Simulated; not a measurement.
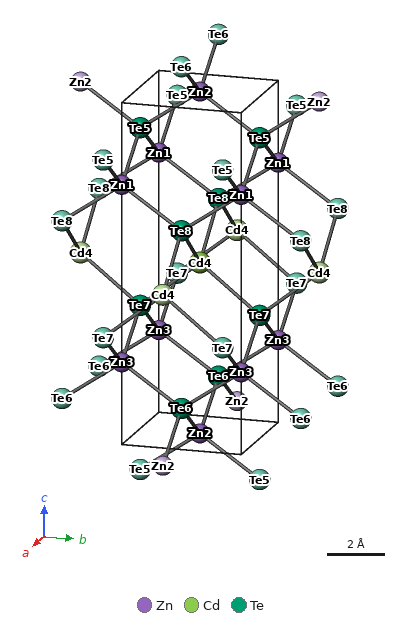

The input geometry (ball-and-stick view of the cell of the calculation, seen slightly off an axis; neighbours outside the cell are drawn fainter; atoms are numbered from 1 in the order of the input). Near neighbours in the crystal (not all of them lie inside the picture): Zn has 4 Te at 2.68 to 2.69 Å; Cd has 4 Te at 2.84 Å; Te has 4 Zn at 2.69 Å; Te has 2 Cd at 2.84 Å and 2 Zn at 2.68 Å.

## Single-point calculation of Zn$_{3}$CdTe$_{4}$

Zn$_{3}$CdTe$_{4}$ (P-4m2, 8 atoms in the cell), computed with DFT, PBEsol, plane waves, PAW, no spin polarisation.

The structure was made by a generator, so it may or may not be a known phase. Figures and captions count atoms from 1; the log counts them from 0 in places.

### The input
```yaml
crystal:
  lattice:
    - [4.4408875042, 0.0, 0.0]
    - [0.0, 4.4408875042, 0.0]
    - [0.0, 0.0, 12.6147685813]
  atoms:
    - { symbol: Zn, position: [0.0, 0.0, 0.7595796082] }
    - { symbol: Zn, position: [0.5, 0.5, 0.0] }
    - { symbol: Zn, position: [0.0, 0.0, 0.2404203918] }
    - { symbol: Cd, position: [0.5, 0.5, 0.5] }
    - { symbol: Te, position: [0.5, 0.0, 0.8798210645] }
    - { symbol: Te, position: [0.0, 0.5, 0.1201789355] }
    - { symbol: Te, position: [0.5, 0.0, 0.3599049887] }
    - { symbol: Te, position: [0.0, 0.5, 0.6400950113] }
kpoints:
  mp_grid: { grid: [6, 6, 4] }
hamiltonian:
  xc: pbesol
scf:
  occupations: { method: gaussian, width: 0.02 }
output:
  forces: true
  eigenvalues: true
  stress: true
```

Machine: 1 thread of Intel Xeon @ 2.50GHz (Skylake/Cascade Lake), 128 GiB of memory available, shared host.

Run as:
```bash
dft run input.yaml --threads 1 --pin off --max-ram 2560MiB --backend cpu --events-out ev --progress --plain --runs-dir out
```

### Output
```
Engine: dft, x86_64-unknown-linux-gnu
Pseudopotentials: kind: paw
Pseudopotential: Zn, paw, valence charge 12, recommended cutoff 420 eV (normal), Zn.paw
Pseudopotential: Cd, paw, valence charge 20, recommended cutoff 420 eV (normal), Cd.paw
Pseudopotential: Te, paw, valence charge 16, recommended cutoff 420 eV (normal), Te.paw
Functional definition: PBEsol
  exchange = pbesol_x
  correlation = pbesol_c
Crystal: 8 atoms, lattice volume = 248.782 Å³
Basis set: ecut = 420 eV, 4939 PW (Γ), exchange–correlation on 60×60×180 points (8 copies of the dense FFT grid, shifted against one another)
Bands: 72, of which v1, the nominal top of the filled ones, is band 60 counted from 1 (59 counted from 0)
Symmetry: 8 space group operations
Space group: P-4m2 (ITA 115), of the structure as read, at distance tolerance 6.3e-5 Å
k-points: 30 of 144 (time reversal used)
Non-local potential: Zn, projectors of the file, l = 0: 2, l = 1: 2, l = 2: 3, l = 3: 1
Non-local potential: Cd, projectors of the file, l = 0: 3, l = 1: 2, l = 2: 2, l = 3: 1
Non-local potential: Te, projectors of the file, l = 0: 2, l = 1: 2, l = 2: 2, l = 3: 2
PAW form: soft (Blöchl's): semilocal exchange-correlation on the pseudo side does not see the compensation charge
PAW frozen core: Zn, regenerated for the run's functional, and the local potential with it (the file was generated under x = pbe(κ = 0.804, μ = 0.2195149727645171), c = pbe(β = 0.06672455060314922))
PAW frozen core: Cd, regenerated for the run's functional, and the local potential with it (the file was generated under x = pbe(κ = 0.804, μ = 0.2195149727645171), c = pbe(β = 0.06672455060314922))
PAW frozen core: Te, regenerated for the run's functional, and the local potential with it (the file was generated under x = pbe(κ = 0.804, μ = 0.2195149727645171), c = pbe(β = 0.06672455060314922))
PAW one-centre angular grid: Zn, 590 points (default); XC on 64 Gauss nodes
PAW one-centre angular grid: Cd, 590 points (default); XC on 64 Gauss nodes
PAW one-centre angular grid: Te, 590 points (default); XC on 64 Gauss nodes
Initial density: superposition of atomic densities (neutral atoms: chi_scale 0, normalization atom), corrected by the library's trained network
Initial wavefunctions: pseudopotential atomic-orbital guess
Functional: x = pbesol(κ = 0.804, μ = 0.12345679012345678), c = pbesol(β = 0.046)
SCF iter   1: F=—  HF=-45635.845785 eV  |F-HF|=—  |Δ(HF+E_count)|=         —  Δρ=3.29e-3  dr2=3.16e-2  ethr=1.77e-3  ⟨swp⟩=7.6  Hψ=8552  notcnv=0  defer=7
preconditioner: auto → Resta (q_TF=auto, 2.416 Å⁻¹)  ε∞=4.9  [insulator: Δε(μ)=0.763 eV  Ē_g=10.093 eV  σ=0.020 eV  W_gap=1.00  n_scr=56 (ndim 8)  ℏωp=20.0 eV  f_vac=0.141  D(μ)=0.00/eV (n_scr^D=0)  ε∞_Penn≈4.9]
SCF iter   2: F=—  HF=-45635.837711 eV  |F-HF|=—  |Δ(HF+E_count)|=   8.07e-3  Δρ=1.34e-3  dr2=8.44e-3  ethr=2.64e-5  ⟨swp⟩=2.2  Hψ=3741  notcnv=0  defer=192
SCF iter   3: F=—  HF=-45635.837204 eV  |F-HF|=—  |Δ(HF+E_count)|=   5.07e-4  Δρ=9.96e-4  dr2=2.24e-3  ethr=7.03e-6  ⟨swp⟩=2.0  Hψ=3210  notcnv=0  defer=102
automatic band count: iteration 3 solves 69 bands in place of 72: the levels show a gap, and the empty bands left out lie too high to hold charge; the band table lists the bands solved (type scf.n_extra_bands for more)
SCF iter   4: F=—  HF=-45635.836748 eV  |F-HF|=—  |Δ(HF+E_count)|=   4.56e-4  Δρ=2.99e-4  dr2=3.62e-4  ethr=1.87e-6  ⟨swp⟩=2.0  Hψ=2804  notcnv=0  defer=102
SCF iter   5: F=—  HF=-45635.836956 eV  |F-HF|=—  |Δ(HF+E_count)|=   2.08e-4  Δρ=1.13e-4  dr2=6.32e-5  ethr=3.02e-7  ⟨swp⟩=2.1  Hψ=3089  notcnv=0  defer=102
SCF iter   6: F=—  HF=-45635.837011 eV  |F-HF|=—  |Δ(HF+E_count)|=   5.53e-5  Δρ=5.41e-5  dr2=8.56e-6  ethr=5.26e-8  ⟨swp⟩=2.0  Hψ=3048  notcnv=0  defer=102
SCF iter   7: F=—  HF=-45635.837024 eV  |F-HF|=—  |Δ(HF+E_count)|=   1.34e-5  Δρ=1.67e-5  dr2=7.47e-7  ethr=7.13e-9  ⟨swp⟩=2.0  Hψ=3526  notcnv=0  defer=102
SCF iter   8: F=—  HF=-45635.837026 eV  |F-HF|=—  |Δ(HF+E_count)|=   1.17e-6  Δρ=8.35e-6  dr2=1.13e-7  ethr=6.22e-10  ⟨swp⟩=2.0  Hψ=3616  notcnv=0  defer=102
SCF iter   9: F=-45635.837026 eV  HF=-45635.837026 eV  |F-HF|=3.76e-8  |Δ(HF+E_count)|=   3.85e-8  Δρ=4.96e-6  dr2=4.32e-8  ethr=8.33e-11  ⟨swp⟩=10.3  Hψ=8377  notcnv=0
SCF 1 converged in 9 iterations: F = -45635.837026 eV  dr2 = 4.32e-8
  greatest PAW one-centre occupation: 1.000 electrons in one spin orbital (limit 2), on the Cd atom at site 3 (counted from 0), in its partial waves of l = 0
```

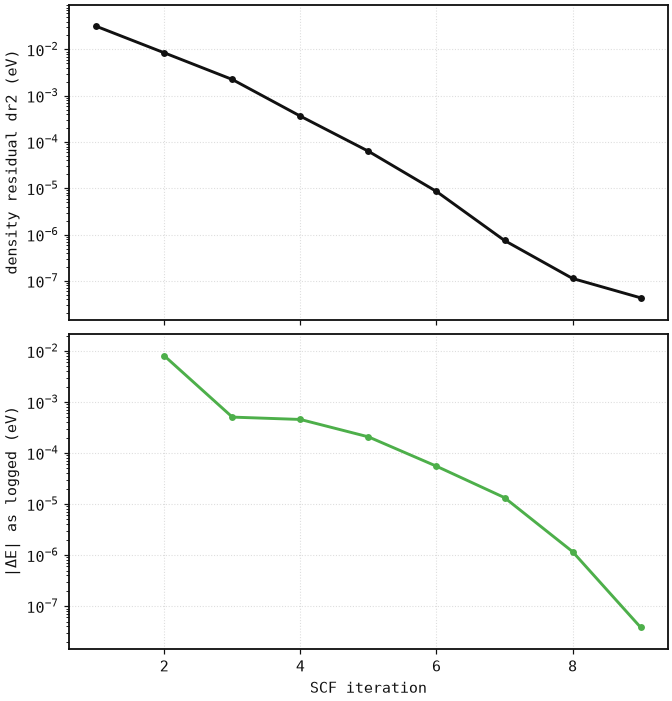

Convergence of the self-consistent field: density residual dr2 and size of the energy change against the SCF iteration. The residual falls at every step.

```
SCF converged after 9 iterations
Free energy (F): -45635.837026 eV
Harris-Foulkes:  -45635.837026 eV  (|F-HF|=3.76e-8)
Internal energy: -45635.837026 eV  (E = F + TS)
E sigma→0 (E₀):  -45635.837026 eV
Fermi energy:    6.835279 eV
--- Per-component energies (eV) ---
  E_band       = -1671.249953
  E_kinetic    = 1618.300417
  E_local      = -15719.470624  (includes V_loc(G=0)·N_el)
  E_nonlocal   = 651.620932
  E_hartree    = 7911.375542
  E_xc         = -1072.570759
  E_vxc        = -790.841109  (∫ρ·V_xc dr)
  E_paw        = -27727.879513  (= ΣΔE_a)
  E_vpaw       = -3253.618649  (= ΣTr[D̂ρ^β])
  E_aug_tail   = -0.001814  (compensation charges beyond the density's cutoff)
  E_ewald      = -11301.444491
  E_core_change = 4.233285  (= ΣΔE_core)
  E_smearing   = -0.000000  (= −TS)
  E_closure    = 0.000000  (closes the sum)
  Σ components = -45635.837026   (vs F -45635.837026, Δ=0.00e0)
--- Forces (eV/Å), atoms counted from 1 ---
  atom   1  Zn     0.00000000     0.00000000    -0.00590330
  atom   2  Zn     0.00000000     0.00000000    -0.00000000
  atom   3  Zn     0.00000000     0.00000000     0.00590330
  atom   4  Cd     0.00000000     0.00000000    -0.00000000
  atom   5  Te    -0.00000000    -0.00000000     0.00149822
  atom   6  Te    -0.00000000    -0.00000000    -0.00149822
  atom   7  Te    -0.00000000     0.00000000     0.01841038
  atom   8  Te    -0.00000000    -0.00000000    -0.01841038
  max |Σ_I F_I| component: 5.93e-16 eV/Å
--- Stress (GPa, compression-positive) ---
       -2.377771       0.000000       0.000000
        0.000000      -2.377771       0.000000
        0.000000       0.000000      -2.360446
  P = ⅓ Tr σ = -2.3720 GPa (-23.720 kbar)
--- Band table (eV; the first three rows and the last of 30) ---
  k-point 0: bands = ["-95.5307", "-56.6290", "-56.6290", "-56.6110", "-29.6414", "-29.6411", "-29.6361", "-29.6361", "-29.6352", "-29.6352", "-29.6327", "-29.6323", "-29.6278", "-29.6275", "-29.5823", "-29.5823", "-29.5777", "-29.5777", "-29.5724", "-29.5724", "-29.5643", "-29.5641", "-29.5606", "-29.5605", "-4.9999", "-4.6252", "-4.4517", "-4.0405", "-1.6832", "-1.6832", "-1.5654", "-1.5614", "-1.5025", "-0.2896", "-0.2896", "-0.2882", "-0.2619", "-0.2493", "-0.2493", "-0.1960", "-0.1960", "-0.1906", "-0.1378", "-0.0995", "-0.0983", "-0.0919", "-0.0809", "0.0329", "1.7915", "3.5276", "3.5577", "4.4252", "4.4252", "5.1509", "5.1509", "5.4108", "5.4108", "6.3804", "6.4443", "6.4443", "7.2259", "8.6212", "8.7750", "9.1091", "9.3335", "9.8704", "9.8892", "10.9035", "10.9035"]
  k-point 1: bands = ["-95.5307", "-56.6290", "-56.6290", "-56.6110", "-29.6414", "-29.6411", "-29.6361", "-29.6361", "-29.6352", "-29.6352", "-29.6327", "-29.6323", "-29.6278", "-29.6275", "-29.5823", "-29.5823", "-29.5777", "-29.5777", "-29.5724", "-29.5724", "-29.5643", "-29.5641", "-29.5606", "-29.5605", "-4.9795", "-4.7107", "-4.3538", "-4.0730", "-1.6832", "-1.6832", "-1.5667", "-1.5613", "-1.5025", "-0.2907", "-0.2904", "-0.2904", "-0.2570", "-0.2475", "-0.2475", "-0.1970", "-0.1970", "-0.1859", "-0.1353", "-0.0983", "-0.0977", "-0.0919", "-0.0809", "0.0060", "1.9386", "2.8850", "4.2703", "4.4678", "4.4678", "4.9456", "4.9456", "5.6680", "5.6680", "5.8379", "6.3359", "6.3359", "7.7710", "8.6045", "8.7597", "9.1315", "9.2193", "9.7061", "9.9762", "10.7085", "11.0715"]
  k-point 2: bands = ["-95.5307", "-56.6290", "-56.6290", "-56.6110", "-29.6414", "-29.6411", "-29.6361", "-29.6361", "-29.6352", "-29.6352", "-29.6327", "-29.6323", "-29.6278", "-29.6275", "-29.5823", "-29.5823", "-29.5777", "-29.5777", "-29.5724", "-29.5724", "-29.5643", "-29.5641", "-29.5606", "-29.5605", "-4.9503", "-4.7790", "-4.2601", "-4.1275", "-1.6832", "-1.6832", "-1.5680", "-1.5613", "-1.5025", "-0.2925", "-0.2912", "-0.2912", "-0.2528", "-0.2457", "-0.2457", "-0.1980", "-0.1980", "-0.1804", "-0.1313", "-0.0983", "-0.0934", "-0.0919", "-0.0809", "-0.0247", "2.3140", "2.3479", "4.5350", "4.5350", "4.7936", "4.7936", "5.0206", "5.0723", "5.9470", "5.9470", "6.1281", "6.1281", "8.4905", "8.5075", "8.6108", "8.8625", "9.3795", "9.4219", "10.2812", "10.3358", "11.4694"]
  k-point 29: bands = ["-95.5307", "-56.6290", "-56.6290", "-56.6110", "-29.6396", "-29.6396", "-29.6366", "-29.6364", "-29.6356", "-29.6351", "-29.6329", "-29.6329", "-29.6271", "-29.6271", "-29.5827", "-29.5824", "-29.5768", "-29.5768", "-29.5728", "-29.5723", "-29.5630", "-29.5630", "-29.5609", "-29.5609", "-4.0881", "-4.0881", "-4.0335", "-4.0335", "-1.5967", "-1.5720", "-1.5327", "-1.3658", "-1.3658", "-0.2316", "-0.2151", "-0.2038", "-0.1848", "-0.1785", "-0.1785", "-0.1596", "-0.1384", "-0.1119", "-0.0910", "-0.0903", "-0.0021", "-0.0021", "0.1092", "0.1092", "1.6525", "1.6794", "1.7064", "2.3951", "4.0762", "4.1609", "4.1915", "4.2182", "4.2182", "4.2691", "4.3356", "4.3356", "9.2911", "9.4870", "9.5979", "9.6044", "9.6044", "9.6734", "9.6734", "9.7306", "13.8612"]
```

### Summary

| quantity | value |
| --- | --- |
| outcome | converged |
| space group (tolerance 0.01 Å) | P-4m2 (115) |
| electrons treated | 120 |
| free energy | −45635.8370 eV |
| Fermi energy | 6.835 eV |
| gap on the k-point mesh | 0.78 eV |
| pressure | −2.37 GPa |
| largest force (length of the vector) | 0.018 eV/Å |
| wall time | 48 s |
| peak memory | 0.75 GiB |

### Remarks

Settings chosen away from the usual ones: hamiltonian.xc set to pbesol (from pbe); basis.ecutwfc removed.
